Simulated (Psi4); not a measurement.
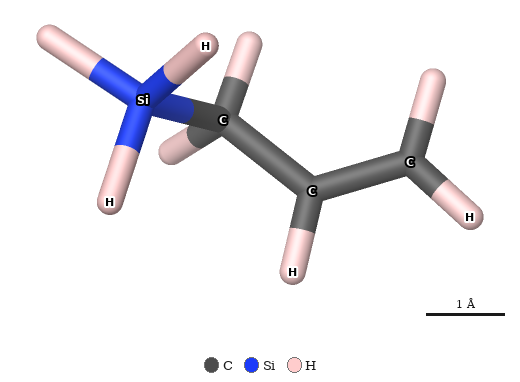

**Figure 1.** The structure (stick view, seen at a tilt).

Property calculation, with input and output: C3H8Si (part 1 of 2)

- system: C3H8Si
- method: PBE0/def2-TZVPP, RKS, dispersion D4 (Psi4 1.11)

The geometry was optimised with PBE0/def2-TZVP (4 decimals).

**The input (c3h8si.py)**
```python
import psi4
from rdkit import Chem

psi4.set_memory(5500000000)
psi4.set_num_threads(2)
psi4.set_output_file('psi4.out', False)

rd = Chem.SDMolSupplier('c3h8si.sdf', removeHs=False, sanitize=False)[0]
xyz = rd.GetConformer().GetPositions()
atoms = '\n'.join(f'{a.GetSymbol()} {x:.4f} {y:.4f} {z:.4f}' for a, (x, y, z) in zip(rd.GetAtoms(), xyz))
m = psi4.geometry('0 1\n' + atoms + '\nsymmetry c1')

psi4.set_options({
    'reference': 'rks',
    'scf_type': 'df',
    'dft_radial_points': 99,
    'dft_spherical_points': 590,
})

energy_value, wavefunction = psi4.energy("pbe0-d4/def2-TZVPP", return_wfn=True)
psi4.oeprop(wavefunction, "DIPOLE", "MULLIKEN_CHARGES", "LOWDIN_CHARGES", "WIBERG_LOWDIN_INDICES")
print(f'total energy {energy_value:.8f} hartree = {energy_value * 27.211386:.5f} eV')
```

**File c3h8si.sdf**
```

     RDKit          3D

 12 11  0  0  0  0  0  0  0  0999 V2000
   -1.3790    1.3589    0.7430 C   0  0  0  0  0  0  0  0  0  0  0  0
   -0.9974    0.4947   -0.1892 C   0  0  0  0  0  0  0  0  0  0  0  0
   -0.2525   -0.7704    0.0588 C   0  0  0  0  0  0  0  0  0  0  0  0
    1.5546   -0.6168   -0.4613 Si  0  0  0  0  0  4  0  0  0  0  0  0
   -1.1912    1.1774    1.7968 H   0  0  0  0  0  0  0  0  0  0  0  0
   -1.8929    2.2768    0.4847 H   0  0  0  0  0  0  0  0  0  0  0  0
   -1.2066    0.7261   -1.2321 H   0  0  0  0  0  0  0  0  0  0  0  0
   -0.6897   -1.5999   -0.5074 H   0  0  0  0  0  0  0  0  0  0  0  0
   -0.2827   -1.0436    1.1178 H   0  0  0  0  0  0  0  0  0  0  0  0
    2.2444    0.3885    0.3884 H   0  0  0  0  0  0  0  0  0  0  0  0
    2.2474   -1.9273   -0.3229 H   0  0  0  0  0  0  0  0  0  0  0  0
    1.6397   -0.1824   -1.8818 H   0  0  0  0  0  0  0  0  0  0  0  0
  2  1  2  0
  3  2  1  0
  4  3  1  0
  5  1  1  0
  6  1  1  0
  7  2  1  0
  8  3  1  0
  9  3  1  0
 10  4  1  0
 11  4  1  0
 12  4  1  0
M  END
$$$$
```

Machine: 2 threads of Intel Xeon @ 2.50GHz (Skylake/Cascade Lake), 160 GiB of memory available, shared host.

Launch command:
```bash
python c3h8si.py
```

**Log**
```
Psi4 1.11 release

   => Loading Basis Set <=

    Name: DEF2-TZVPP
    Role: ORBITAL
    Keyword: BASIS

   => PBE0-D4(BJ,EEQ)ATM: Empirical Dispersion <=

        a1 =       0.400856
        a2 =       5.029288
       alp =      16.000000
        s6 =       1.000000
        s8 =       1.200655
        s9 =       1.000000
        ga =       3.000000
        gc =       2.000000
        wf =       6.000000

         ---------------------------------------------------------
                                   SCF
                              RKS Reference
                        2 Threads,   5245 MiB Core
         ---------------------------------------------------------

  ==> Geometry <==

    Molecular point group: c1
    Full point group: C1

    Geometry (in Angstrom), charge = 0, multiplicity = 1:

       Center              X                  Y                   Z               Mass
    ------------   -----------------  -----------------  -----------------  -----------------
         C           -1.556976255809     1.420582959625     0.822293702809    12.000000000000
         C           -1.175376255809     0.556382959625    -0.109906297191    12.000000000000
         C           -0.430476255809    -0.708717040375     0.138093702809    12.000000000000
         SI           1.376623744191    -0.555117040375    -0.382006297191    27.976926534650
         H           -1.369176255809     1.239082959625     1.876093702809     1.007825032230
         H           -2.070876255809     2.338482959625     0.563993702809     1.007825032230
         H           -1.384576255809     0.787782959625    -1.152806297191     1.007825032230
         H           -0.867676255809    -1.538217040375    -0.428106297191     1.007825032230
         H           -0.460676255809    -0.981917040375     1.197093702809     1.007825032230
         H            2.066423744191     0.450182959625     0.467693702809     1.007825032230
         H            2.069423744191    -1.865617040375    -0.243606297191     1.007825032230
         H            1.461723744191    -0.120717040375    -1.802506297191     1.007825032230

  Running in c1 symmetry.

  Rotational constants: A =      0.52227  B =      0.09320  C =      0.08916 [cm^-1]
  Rotational constants: A =  15657.25860  B =   2794.14796  C =   2672.99679 [MHz]
  Nuclear repulsion =  153.748202474029654

  Charge       = 0
  Multiplicity = 1
  Electrons    = 40
  Nalpha       = 20
  Nbeta        = 20

  ==> Algorithm <==

  SCF Algorithm Type is DF.
  DIIS enabled.
  MOM disabled.
  Fractional occupation disabled.
  Guess Type is SAD.
  Energy threshold   = 1.00e-06
  Density threshold  = 1.00e-06
  Integral threshold = 1.00e-12

  ==> Primary Basis <==

  Basis Set: DEF2-TZVPP
    Blend: DEF2-TZVPP
    Number of shells: 95
    Number of basis functions: 247
    Number of Cartesian functions: 276
    Spherical Harmonics?: true
    Max angular momentum: 3

  ==> DFT Potential <==

   => LibXC <=

    Version 7.1.2

   => Composite Functional: PBE0-D4BJEEQATM <=

    PBE0-d4bjeeqatm Hyb-GGA Exchange-Correlation Functional

    Deriv               =              1
    GGA                 =           TRUE
    Meta                =          FALSE

    Exchange Hybrid     =           TRUE
    MP2 Hybrid          =          FALSE

   => Exchange Functionals <=

    0.7500   Perdew, Burke & Ernzerhof

   => Exact (HF) Exchange <=

    0.2500               HF

   => Correlation Functionals <=

    1.0000   Perdew, Burke & Ernzerhof

   => LibXC Density Thresholds  <==

    XC_HYB_GGA_XC_PBEH:  1.00E-15

   => Molecular Quadrature <=

    Radial Scheme          =       TREUTLER
    Pruning Scheme         =           NONE
    Nuclear Scheme         =       TREUTLER

    Blocking Scheme        =         OCTREE
    BS radius alpha        =              1
    Pruning alpha          =              1
    Radial Points          =             99
    Spherical Points       =            590
    Total Points           =         661957
    Total Blocks           =           4648
    Max Points             =            256
    Max Functions          =            236
    Weights Tolerance      =       1.00E-15

   => Loading Basis Set <=

    Name: (DEF2-TZVPP AUX)
    Role: JKFIT
    Keyword: DF_BASIS_SCF

  ==> Integral Setup <==

  DFHelper Memory: AOs need 0.230 GiB; user supplied 0.525 GiB.
  SCF_SUBTYPE=INCORE selected. In-core MEM_DF algorithm will be used.
  Using in-core AOs.

  ==> MemDFJK: Density-Fitted J/K Matrices <==

    J tasked:                   Yes
    K tasked:                   Yes
    wK tasked:                   No
    Memory [MiB]:               537
    Algorithm:                 Core
    Schwarz Cutoff:           1E-12
    Mask sparsity (%):       4.9894
    Fitting Condition:        1E-10

   => Auxiliary Basis Set <=

  Basis Set: (DEF2-TZVPP AUX)
    Blend: DEF2-UNIVERSAL-JKFIT
    Number of shells: 161
    Number of basis functions: 497
    Number of Cartesian functions: 582
    Spherical Harmonics?: true
    Max angular momentum: 4

  Cached 100.0% of DFT collocation blocks in 3.317 [GiB].

  Minimum eigenvalue in the overlap matrix is 1.2914040576E-04.
  Reciprocal condition number of the overlap matrix is 1.4909971444E-05.
    Using symmetric orthogonalization.

  ==> Pre-Iterations <==

  SCF Guess: Superposition of Atomic Densities via on-the-fly atomic UHF (no occupation information).

   -------------------------
    Irrep   Nso     Nmo
   -------------------------
     A        247     247
   -------------------------
    Total     247     247
   -------------------------

  ==> Iterations <==

                           Total Energy        Delta E     RMS |[F,P]|

   @DF-RKS iter SAD:  -407.70498192688586   -4.07705e+02   0.00000e+00
   @DF-RKS iter   1:  -407.99363207383101   -2.88650e-01   3.54305e-03 ADIIS/DIIS
   @DF-RKS iter   2:  -407.80788506742078    1.85747e-01   4.04527e-03 ADIIS/DIIS
   @DF-RKS iter   3:  -408.37183980212870   -5.63955e-01   5.55001e-04 ADIIS/DIIS
   @DF-RKS iter   4:  -408.37789324210081   -6.05344e-03   3.35489e-04 ADIIS/DIIS
   @DF-RKS iter   5:  -408.38111740594007   -3.22416e-03   8.56681e-05 DIIS
   @DF-RKS iter   6:  -408.38133856229581   -2.21156e-04   8.83348e-06 DIIS
   @DF-RKS iter   7:  -408.38134102113003   -2.45883e-06   2.51583e-06 DIIS
   @DF-RKS iter   8:  -408.38134120741364   -1.86284e-07   7.75572e-07 DIIS
  Energy and wave function converged.

  ==> Post-Iterations <==

   Electrons on quadrature grid:
      Ntotal   =   40.0000045626 ; deviation = 4.563e-06

    Orbital Energies [Eh]
    ---------------------

    Doubly Occupied:

       1A    -66.235541     2A    -10.234275     3A    -10.224323
       4A    -10.213453     5A     -5.318306     6A     -3.651820
       7A     -3.651693     8A     -3.651573     9A     -0.819247
      10A     -0.712433    11A     -0.578844    12A     -0.538332
      13A     -0.487186    14A     -0.447617    15A     -0.409799
      16A     -0.372855    17A     -0.356763    18A     -0.347157
      19A     -0.346434    20A     -0.264554

    Virtual:

      21A      0.004215    22A      0.026799    23A      0.056590
      24A      0.060803    25A      0.076385    26A      0.085493
      27A      0.087439    28A      0.100922    29A      0.116356
      30A      0.133086    31A      0.160176    32A      0.175954
      33A      0.191204    34A      0.199836    35A      0.209180
      36A      0.228581    37A      0.234180    38A      0.253034
      39A      0.267569    40A      0.291107    41A      0.308121
      42A      0.310421    43A      0.328950    44A      0.345449
      45A      0.351140    46A      0.373437    47A      0.387057
      48A      0.418380    49A      0.419523    50A      0.434189
      51A      0.447858    52A      0.475835    53A      0.480402
      54A      0.512842    55A      0.524660    56A      0.544947
      57A      0.563253    58A      0.590678    59A      0.607501
      60A      0.627706    61A      0.650465    62A      0.655957
      63A      0.659277    64A      0.707338    65A      0.721590
      66A      0.752052    67A      0.810162    68A      0.831094
      69A      0.850850    70A      0.856656    71A      0.866654
      72A      0.874781    73A      0.894323    74A      0.907765
      75A      0.937158    76A      0.975441    77A      0.980218
      78A      0.999756    79A      1.013171    80A      1.027761
      81A      1.051020    82A      1.066328    83A      1.096719
      84A      1.102097    85A      1.119997    86A      1.134238
      87A      1.193094    88A      1.200074    89A      1.204081
      90A      1.237565    91A      1.263086    92A      1.290382
      93A      1.311281    94A      1.319795    95A      1.327954
      96A      1.339709    97A      1.358956    98A      1.370337
      99A      1.381959   100A      1.393659   101A      1.417208
     102A      1.429141   103A      1.444230   104A      1.457009
     105A      1.462683   106A      1.490636   107A      1.500915
     108A      1.536352   109A      1.564157   110A      1.570142
     111A      1.588878   112A      1.594960   113A      1.611612
     114A      1.671647   115A      1.677440   116A      1.688902
     117A      1.729809   118A      1.756647   119A      1.831530
     120A      1.869765   121A      2.015829   122A      2.045254
     123A      2.142280   124A      2.185702   125A      2.252902
     126A      2.379133   127A      2.503363   128A      2.540964
     129A      2.574533   130A      2.621017   131A      2.643637
     132A      2.680498   133A      2.697290   134A      2.714720
     135A      2.752796   136A      2.772006   137A      2.783778
     138A      2.822018   139A      2.839591   140A      2.861597
     141A      2.877317   142A      2.909890   143A      2.924942
     144A      2.955660   145A      2.963501   146A      2.999553
     147A      3.021464   148A      3.074182   149A      3.083356
     150A      3.127570   151A      3.169461   152A      3.182830
     153A      3.209085   154A      3.231645   155A      3.242992
     156A      3.261593   157A      3.275537   158A      3.285150
     159A      3.306847   160A      3.345051   161A      3.363567
     162A      3.384339   163A      3.400303   164A      3.419077
```

Timing: the Psi4 run behind this (12 atoms in its input) took 33 s (wall time) on 2 threads of Intel Xeon Platinum 8259CL (Skylake/Cascade Lake). The machine was shared with other jobs.
